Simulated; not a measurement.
# Run report: WH$_{6}$ClOF, molecular dynamics (part 1 of 3)

- system: WH$_{6}$ClOF
- method: RKS PBE0/def2-SVP

It belongs to a series of runs on one base structure; here: dynamics from the highest image of the converged band. Figures and captions count atoms from 1; the log counts them from 0 in places.

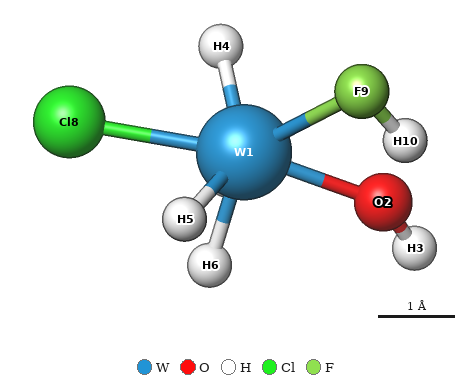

*The starting structure (ball-and-stick view, seen at a tilt; atoms are numbered from 1 in the order of the input). Sticks mark near contacts.*

Bond lengths as drawn: Cl–W 2.36 Å, F–H 1.06 Å, F–W 2.18 Å, H–O 0.96 Å, H–W 1.66 to 1.69 Å and O–W 2.00 Å.

**Input**
```yaml
crystal:
  periodic: [false, false, false]
  atoms:
    - { symbol: W, position_ang: [0.251742, 0.299041, 0.08581] }
    - { symbol: O, position_ang: [0.025873, 0.11212, 2.059562] }
    - { symbol: H, position_ang: [-0.58566, -0.344306, 2.643631] }
    - { symbol: H, position_ang: [1.292459, -0.876849, -0.529007] }
    - { symbol: H, position_ang: [-0.508541, 1.682238, -0.50825] }
    - { symbol: H, position_ang: [-1.403068, 0.138187, 0.045756] }
    - { symbol: H, position_ang: [-0.470395, -1.197783, 0.042188] }
    - { symbol: Cl, position_ang: [0.01462, 0.150033, -2.259246] }
    - { symbol: F, position_ang: [1.709661, 1.318777, 1.34192] }
    - { symbol: H, position_ang: [1.101207, 0.87214, 2.091039] }
basis:
  gaussian: { orbitals: def2-SVP }
hamiltonian:
  xc: pbe0
md:
  timestep: 0.5
  n_steps: 200
  ensemble: nve
  temperature: 100.0
  initial_velocities: maxwell_boltzmann
  seed: 10301
```

Run on 2 threads of Arm Neoverse V2, 24 GiB of memory available, shared host.

Command:
```bash
dft run input.yaml --threads 2 --pin off --max-ram 3072MiB --backend cpu --events-out ev --progress --plain --runs-dir out
```

**Output**
```
Engine: dft, aarch64-unknown-linux-gnu
Functional definition: PBE0
  parameter a = 0.25
  parameter kappa = 0.804
  parameter beta = 0.06672455060314922
  exchange = (1 - a)*pbe_x(kappa = kappa, mu = beta*pi^2/3) + a*exact_x
  correlation = pbe_c(beta = beta)
1138 factors; integrals over basis functions are off by at most 3.8e-4 eV
mean field evaluation 1: about -19188.9165 eV, gradient 4.7e1 eV
mean field evaluation 2: about -19178.2429 eV, gradient 8.8e1 eV
mean field evaluation 4: about -19192.6190 eV, gradient 7.0e0 eV
mean field evaluation 8: about -19192.8003 eV, gradient 7.8e-1 eV
mean field evaluation 16: about -19192.8014 eV, gradient 4.9e-5 eV
mean field -19192.80144497 eV, -705.3224437547 hartree, gradient 5.0e-5 eV, S^2 0.000000; 0 other end points of the search recorded, 0 dependent functions left out
the calculation of the forces begins
reference -19192.80149046 eV, -705.3224454262 hartree; 27, 27 occupied and 81, 81 virtual orbitals, 1138 factors
md step     0: t =     0.00 fs  T =   100.0 K  F+E_penalty+E_count = -19192.80144497 eV  E_kin = 0.103408 eV  conserved = -19192.69803697 eV  (30 SCF iters)
these checks for a lower state are left out or cut short: starts, cluster_reference, orbital_swaps, neighbouring_geometries, increment
1138 factors; integrals over basis functions are off by at most 3.9e-4 eV
mean field -19192.80053386 eV, -705.3224102721 hartree, gradient 2.0e-5 eV, S^2 0.000000; 0 other end points of the search recorded, 0 dependent functions left out
the calculation of the forces begins
reference -19192.80057934 eV, -705.3224119433 hartree; 27, 27 occupied and 81, 81 virtual orbitals, 1138 factors
md step     1: t =     0.50 fs  T =    99.1 K  F+E_penalty+E_count = -19192.80053386 eV  E_kin = 0.102518 eV  conserved = -19192.69801562 eV  (35 SCF iters)
[... from here on the SCF iterations and repeated set-up lines of each step are left out, up to the last step ...]
md step     2: t =     1.00 fs  T =    96.4 K  F+E_penalty+E_count = -19192.79767834 eV  E_kin = 0.099701 eV  conserved = -19192.69797707 eV  (35 SCF iters)
md step     3: t =     1.50 fs  T =    92.4 K  F+E_penalty+E_count = -19192.79344477 eV  E_kin = 0.095517 eV  conserved = -19192.69792819 eV  (35 SCF iters)
md step     4: t =     2.00 fs  T =    87.7 K  F+E_penalty+E_count = -19192.78857113 eV  E_kin = 0.090695 eV  conserved = -19192.69787635 eV  (35 SCF iters)
md step     5: t =     2.50 fs  T =    83.2 K  F+E_penalty+E_count = -19192.78385205 eV  E_kin = 0.086024 eV  conserved = -19192.69782761 eV  (36 SCF iters)
md step     6: t =     3.00 fs  T =    79.5 K  F+E_penalty+E_count = -19192.78003808 eV  E_kin = 0.082251 eV  conserved = -19192.69778719 eV  (36 SCF iters)
md step     7: t =     3.50 fs  T =    77.4 K  F+E_penalty+E_count = -19192.77775746 eV  E_kin = 0.080000 eV  conserved = -19192.69775793 eV  (36 SCF iters)
md step     8: t =     4.00 fs  T =    77.1 K  F+E_penalty+E_count = -19192.77746708 eV  E_kin = 0.079726 eV  conserved = -19192.69774135 eV  (37 SCF iters)
md step     9: t =     4.50 fs  T =    79.0 K  F+E_penalty+E_count = -19192.77942555 eV  E_kin = 0.081687 eV  conserved = -19192.69773811 eV  (37 SCF iters)
md step    10: t =     5.00 fs  T =    83.1 K  F+E_penalty+E_count = -19192.78368285 eV  E_kin = 0.085935 eV  conserved = -19192.69774803 eV  (36 SCF iters)
md step    11: t =     5.50 fs  T =    89.3 K  F+E_penalty+E_count = -19192.79008451 eV  E_kin = 0.092315 eV  conserved = -19192.69776990 eV  (36 SCF iters)
md step    12: t =     6.00 fs  T =    97.2 K  F+E_penalty+E_count = -19192.79829292 eV  E_kin = 0.100491 eV  conserved = -19192.69780146 eV  (37 SCF iters)
md step    13: t =     6.50 fs  T =   106.4 K  F+E_penalty+E_count = -19192.80782897 eV  E_kin = 0.109991 eV  conserved = -19192.69783842 eV  (36 SCF iters)
md step    14: t =     7.00 fs  T =   116.3 K  F+E_penalty+E_count = -19192.81813903 eV  E_kin = 0.120263 eV  conserved = -19192.69787589 eV  (36 SCF iters)
md step    15: t =     7.50 fs  T =   126.5 K  F+E_penalty+E_count = -19192.82867885 eV  E_kin = 0.130770 eV  conserved = -19192.69790846 eV  (36 SCF iters)
md step    16: t =     8.00 fs  T =   136.4 K  F+E_penalty+E_count = -19192.83900501 eV  E_kin = 0.141073 eV  conserved = -19192.69793170 eV  (32 SCF iters)
md step    17: t =     8.50 fs  T =   145.9 K  F+E_penalty+E_count = -19192.84885231 eV  E_kin = 0.150909 eV  conserved = -19192.69794310 eV  (35 SCF iters)
md step    18: t =     9.00 fs  T =   155.0 K  F+E_penalty+E_count = -19192.85817863 eV  E_kin = 0.160235 eV  conserved = -19192.69794321 eV  (35 SCF iters)
md step    19: t =     9.50 fs  T =   163.7 K  F+E_penalty+E_count = -19192.86716389 eV  E_kin = 0.169229 eV  conserved = -19192.69793492 eV  (35 SCF iters)
md step    20: t =    10.00 fs  T =   172.4 K  F+E_penalty+E_count = -19192.87617072 eV  E_kin = 0.178249 eV  conserved = -19192.69792146 eV  (35 SCF iters)
md step    21: t =    10.50 fs  T =   181.6 K  F+E_penalty+E_count = -19192.88569494 eV  E_kin = 0.187791 eV  conserved = -19192.69790352 eV  (35 SCF iters)
md step    22: t =    11.00 fs  T =   191.9 K  F+E_penalty+E_count = -19192.89634591 eV  E_kin = 0.198469 eV  conserved = -19192.69787738 eV  (35 SCF iters)
md step    23: t =    11.50 fs  T =   204.1 K  F+E_penalty+E_count = -19192.90887700 eV  E_kin = 0.211039 eV  conserved = -19192.69783812 eV  (35 SCF iters)
md step    24: t =    12.00 fs  T =   219.0 K  F+E_penalty+E_count = -19192.92422029 eV  E_kin = 0.226433 eV  conserved = -19192.69778745 eV  (36 SCF iters)
md step    25: t =    12.50 fs  T =   237.6 K  F+E_penalty+E_count = -19192.94340485 eV  E_kin = 0.245660 eV  conserved = -19192.69774476 eV  (35 SCF iters)
md step    26: t =    13.00 fs  T =   260.6 K  F+E_penalty+E_count = -19192.96722139 eV  E_kin = 0.269474 eV  conserved = -19192.69774775 eV  (36 SCF iters)
md step    27: t =    13.50 fs  T =   288.0 K  F+E_penalty+E_count = -19192.99565023 eV  E_kin = 0.297817 eV  conserved = -19192.69783358 eV  (36 SCF iters)
md step    28: t =    14.00 fs  T =   318.5 K  F+E_penalty+E_count = -19193.02734375 eV  E_kin = 0.329337 eV  conserved = -19192.69800701 eV  (36 SCF iters)
md step    29: t =    14.50 fs  T =   349.5 K  F+E_penalty+E_count = -19193.05961126 eV  E_kin = 0.361389 eV  conserved = -19192.69822271 eV  (35 SCF iters)
md step    30: t =    15.00 fs  T =   377.9 K  F+E_penalty+E_count = -19193.08914022 eV  E_kin = 0.390738 eV  conserved = -19192.69840255 eV  (35 SCF iters)
md step    31: t =    15.50 fs  T =   401.0 K  F+E_penalty+E_count = -19193.11319289 eV  E_kin = 0.414717 eV  conserved = -19192.69847625 eV  (36 SCF iters)
md step    32: t =    16.00 fs  T =   418.0 K  F+E_penalty+E_count = -19193.13067479 eV  E_kin = 0.432258 eV  conserved = -19192.69841651 eV  (35 SCF iters)
md step    33: t =    16.50 fs  T =   429.7 K  F+E_penalty+E_count = -19193.14255990 eV  E_kin = 0.444314 eV  conserved = -19192.69824610 eV  (36 SCF iters)
md step    34: t =    17.00 fs  T =   438.6 K  F+E_penalty+E_count = -19193.15155290 eV  E_kin = 0.453532 eV  conserved = -19192.69802086 eV  (35 SCF iters)
md step    35: t =    17.50 fs  T =   448.1 K  F+E_penalty+E_count = -19193.16122267 eV  E_kin = 0.463415 eV  conserved = -19192.69780815 eV  (31 SCF iters)
md step    36: t =    18.00 fs  T =   461.6 K  F+E_penalty+E_count = -19193.17495177 eV  E_kin = 0.477286 eV  conserved = -19192.69766619 eV  (35 SCF iters)
md step    37: t =    18.50 fs  T =   481.0 K  F+E_penalty+E_count = -19193.19500505 eV  E_kin = 0.497371 eV  conserved = -19192.69763452 eV  (35 SCF iters)
md step    38: t =    19.00 fs  T =   506.9 K  F+E_penalty+E_count = -19193.22190875 eV  E_kin = 0.524184 eV  conserved = -19192.69772488 eV  (35 SCF iters)
md step    39: t =    19.50 fs  T =   538.0 K  F+E_penalty+E_count = -19193.25428897 eV  E_kin = 0.556376 eV  conserved = -19192.69791270 eV  (35 SCF iters)
md step    40: t =    20.00 fs  T =   571.7 K  F+E_penalty+E_count = -19193.28929445 eV  E_kin = 0.591162 eV  conserved = -19192.69813242 eV  (35 SCF iters)
md step    41: t =    20.50 fs  T =   604.8 K  F+E_penalty+E_count = -19193.32365487 eV  E_kin = 0.625368 eV  conserved = -19192.69828674 eV  (35 SCF iters)
md step    42: t =    21.00 fs  T =   635.2 K  F+E_penalty+E_count = -19193.35518316 eV  E_kin = 0.656896 eV  conserved = -19192.69828667 eV  (35 SCF iters)
md step    43: t =    21.50 fs  T =   663.4 K  F+E_penalty+E_count = -19193.38407938 eV  E_kin = 0.685961 eV  conserved = -19192.69811877 eV  (36 SCF iters)
md step    44: t =    22.00 fs  T =   691.6 K  F+E_penalty+E_count = -19193.41303592 eV  E_kin = 0.715143 eV  conserved = -19192.69789275 eV  (36 SCF iters)
md step    45: t =    22.50 fs  T =   723.1 K  F+E_penalty+E_count = -19193.44551249 eV  E_kin = 0.747716 eV  conserved = -19192.69779613 eV  (35 SCF iters)
md step    46: t =    23.00 fs  T =   759.1 K  F+E_penalty+E_count = -19193.48293529 eV  E_kin = 0.784985 eV  conserved = -19192.69795035 eV  (35 SCF iters)
md step    47: t =    23.50 fs  T =   797.4 K  F+E_penalty+E_count = -19193.52292211 eV  E_kin = 0.824624 eV  conserved = -19192.69829762 eV  (35 SCF iters)
md step    48: t =    24.00 fs  T =   833.1 K  F+E_penalty+E_count = -19193.56015066 eV  E_kin = 0.861508 eV  conserved = -19192.69864252 eV  (36 SCF iters)
md step    49: t =    24.50 fs  T =   861.1 K  F+E_penalty+E_count = -19193.58926451 eV  E_kin = 0.890458 eV  conserved = -19192.69880653 eV  (36 SCF iters)
md step    50: t =    25.00 fs  T =   878.9 K  F+E_penalty+E_count = -19193.60760508 eV  E_kin = 0.908870 eV  conserved = -19192.69873494 eV  (36 SCF iters)
md step    51: t =    25.50 fs  T =   887.4 K  F+E_penalty+E_count = -19193.61613603 eV  E_kin = 0.917644 eV  conserved = -19192.69849222 eV  (36 SCF iters)
md step    52: t =    26.00 fs  T =   890.0 K  F+E_penalty+E_count = -19193.61853912 eV  E_kin = 0.920344 eV  conserved = -19192.69819465 eV  (35 SCF iters)
md step    53: t =    26.50 fs  T =   891.1 K  F+E_penalty+E_count = -19193.61943547 eV  E_kin = 0.921485 eV  conserved = -19192.69795040 eV  (32 SCF iters)
md step    54: t =    27.00 fs  T =   894.3 K  F+E_penalty+E_count = -19193.62265854 eV  E_kin = 0.924825 eV  conserved = -19192.69783348 eV  (35 SCF iters)
md step    55: t =    27.50 fs  T =   901.5 K  F+E_penalty+E_count = -19193.63006291 eV  E_kin = 0.932190 eV  conserved = -19192.69787309 eV  (35 SCF iters)
md step    56: t =    28.00 fs  T =   911.9 K  F+E_penalty+E_count = -19193.64104713 eV  E_kin = 0.942995 eV  conserved = -19192.69805208 eV  (35 SCF iters)
md step    57: t =    28.50 fs  T =   923.1 K  F+E_penalty+E_count = -19193.65284708 eV  E_kin = 0.954544 eV  conserved = -19192.69830351 eV  (36 SCF iters)
md step    58: t =    29.00 fs  T =   931.4 K  F+E_penalty+E_count = -19193.66163063 eV  E_kin = 0.963115 eV  conserved = -19192.69851602 eV  (36 SCF iters)
md step    59: t =    29.50 fs  T =   933.9 K  F+E_penalty+E_count = -19193.66425403 eV  E_kin = 0.965686 eV  conserved = -19192.69856769 eV  (36 SCF iters)
md step    60: t =    30.00 fs  T =   930.0 K  F+E_penalty+E_count = -19193.66009589 eV  E_kin = 0.961696 eV  conserved = -19192.69840018 eV  (36 SCF iters)
md step    61: t =    30.50 fs  T =   922.3 K  F+E_penalty+E_count = -19193.65183883 eV  E_kin = 0.953744 eV  conserved = -19192.69809485 eV  (36 SCF iters)
md step    62: t =    31.00 fs  T =   915.1 K  F+E_penalty+E_count = -19193.64413655 eV  E_kin = 0.946275 eV  conserved = -19192.69786149 eV  (36 SCF iters)
md step    63: t =    31.50 fs  T =   911.5 K  F+E_penalty+E_count = -19193.64046866 eV  E_kin = 0.942581 eV  conserved = -19192.69788778 eV  (35 SCF iters)
md step    64: t =    32.00 fs  T =   911.2 K  F+E_penalty+E_count = -19193.64041723 eV  E_kin = 0.942248 eV  conserved = -19192.69816877 eV  (35 SCF iters)
md step    65: t =    32.50 fs  T =   910.2 K  F+E_penalty+E_count = -19193.63977133 eV  E_kin = 0.941263 eV  conserved = -19192.69850822 eV  (35 SCF iters)
md step    66: t =    33.00 fs  T =   903.9 K  F+E_penalty+E_count = -19193.63342424 eV  E_kin = 0.934733 eV  conserved = -19192.69869127 eV  (35 SCF iters)
md step    67: t =    33.50 fs  T =   889.6 K  F+E_penalty+E_count = -19193.61859960 eV  E_kin = 0.919963 eV  conserved = -19192.69863666 eV  (35 SCF iters)
md step    68: t =    34.00 fs  T =   868.2 K  F+E_penalty+E_count = -19193.59615767 eV  E_kin = 0.897751 eV  conserved = -19192.69840632 eV  (35 SCF iters)
md step    69: t =    34.50 fs  T =   842.9 K  F+E_penalty+E_count = -19193.56973472 eV  E_kin = 0.871612 eV  conserved = -19192.69812255 eV  (35 SCF iters)
md step    70: t =    35.00 fs  T =   818.1 K  F+E_penalty+E_count = -19193.54386553 eV  E_kin = 0.845971 eV  conserved = -19192.69789482 eV  (35 SCF iters)
md step    71: t =    35.50 fs  T =   797.3 K  F+E_penalty+E_count = -19193.52223229 eV  E_kin = 0.824444 eV  conserved = -19192.69778875 eV  (35 SCF iters)
md step    72: t =    36.00 fs  T =   782.1 K  F+E_penalty+E_count = -19193.50657045 eV  E_kin = 0.808744 eV  conserved = -19192.69782622 eV  (31 SCF iters)
md step    73: t =    36.50 fs  T =   772.0 K  F+E_penalty+E_count = -19193.49629145 eV  E_kin = 0.798301 eV  conserved = -19192.69799053 eV  (35 SCF iters)
md step    74: t =    37.00 fs  T =   764.5 K  F+E_penalty+E_count = -19193.48876184 eV  E_kin = 0.790536 eV  conserved = -19192.69822592 eV  (35 SCF iters)
md step    75: t =    37.50 fs  T =   756.0 K  F+E_penalty+E_count = -19193.48022509 eV  E_kin = 0.781786 eV  conserved = -19192.69843917 eV  (35 SCF iters)
md step    76: t =    38.00 fs  T =   743.4 K  F+E_penalty+E_count = -19193.46730547 eV  E_kin = 0.768786 eV  conserved = -19192.69851961 eV  (35 SCF iters)
md step    77: t =    38.50 fs  T =   725.6 K  F+E_penalty+E_count = -19193.44873327 eV  E_kin = 0.750342 eV  conserved = -19192.69839166 eV  (35 SCF iters)
md step    78: t =    39.00 fs  T =   704.4 K  F+E_penalty+E_count = -19193.42645248 eV  E_kin = 0.728367 eV  conserved = -19192.69808534 eV  (35 SCF iters)
md step    79: t =    39.50 fs  T =   684.0 K  F+E_penalty+E_count = -19193.40510135 eV  E_kin = 0.707346 eV  conserved = -19192.69775572 eV  (35 SCF iters)
md step    80: t =    40.00 fs  T =   669.3 K  F+E_penalty+E_count = -19193.38965979 eV  E_kin = 0.692068 eV  conserved = -19192.69759197 eV  (35 SCF iters)
md step    81: t =    40.50 fs  T =   662.4 K  F+E_penalty+E_count = -19193.38263399 eV  E_kin = 0.684964 eV  conserved = -19192.69766972 eV  (35 SCF iters)
md step    82: t =    41.00 fs  T =   662.4 K  F+E_penalty+E_count = -19193.38291320 eV  E_kin = 0.685020 eV  conserved = -19192.69789341 eV  (35 SCF iters)
md step    83: t =    41.50 fs  T =   666.3 K  F+E_penalty+E_count = -19193.38713508 eV  E_kin = 0.689045 eV  conserved = -19192.69809018 eV  (35 SCF iters)
md step    84: t =    42.00 fs  T =   671.2 K  F+E_penalty+E_count = -19193.39224276 eV  E_kin = 0.694096 eV  conserved = -19192.69814661 eV  (35 SCF iters)
md step    85: t =    42.50 fs  T =   676.1 K  F+E_penalty+E_count = -19193.39724756 eV  E_kin = 0.699185 eV  conserved = -19192.69806271 eV  (35 SCF iters)
md step    86: t =    43.00 fs  T =   682.2 K  F+E_penalty+E_count = -19193.40333589 eV  E_kin = 0.705424 eV  conserved = -19192.69791164 eV  (35 SCF iters)
md step    87: t =    43.50 fs  T =   691.5 K  F+E_penalty+E_count = -19193.41279702 eV  E_kin = 0.715015 eV  conserved = -19192.69778217 eV  (36 SCF iters)
md step    88: t =    44.00 fs  T =   705.8 K  F+E_penalty+E_count = -19193.42764146 eV  E_kin = 0.729900 eV  conserved = -19192.69774190 eV  (36 SCF iters)
```

The PBE0/def2-SVP dynamics run behind this (10 atoms in its input) took 9.7 min of wall time on 2 threads of Arm Neoverse V2. The machine was shared, so the time is rough. The program was a development build.
